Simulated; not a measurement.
```yaml
crystal:
  periodic: [false, false, false]
  atoms:
    - {symbol: C, position_ang: [-1.223883, 0.384077, -0.521959]}
    - {symbol: Si, position_ang: [0.318510, 0.128691, 0.204572]}
    - {symbol: O, position_ang: [1.351467, -1.091602, 0.033317]}
    - {symbol: H, position_ang: [-1.709461, -0.384211, -1.258510]}
    - {symbol: H, position_ang: [-1.590200, 1.066558, -0.396518]}
    - {symbol: H, position_ang: [1.000006, 1.183771, 1.026458]}
    - {symbol: H, position_ang: [2.000286, -1.117121, 0.516735]}
basis:
  gaussian: {orbitals: def2-TZVPP}
hamiltonian: {xc: pbe, dispersion: d4}
output: {forces: true}
```

Geometry: atoms displaced at random (about 0.12 Å) from a stationary point of PBE0-D4.

Describe the molecule in this file.

The molecule is CH4OSi. As SMILES it reads `C=[SiH]O`. It has no ring. Among its groups: Si–H bond, Si–O bond. Coordination: 1 C trigonal planar; 1 Si trigonal planar; 1 O bent.

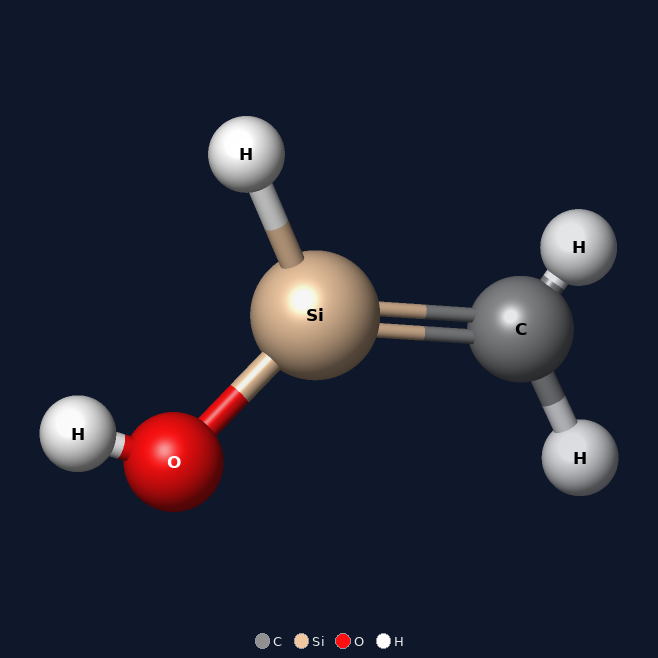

Simulated data, not a measurement (program: the program).

The PBE-D4/def2-TZVPP run behind this (7 atoms in its input) took 1.7 s of wall time on 2 threads (processor not recorded). The program was a development build.
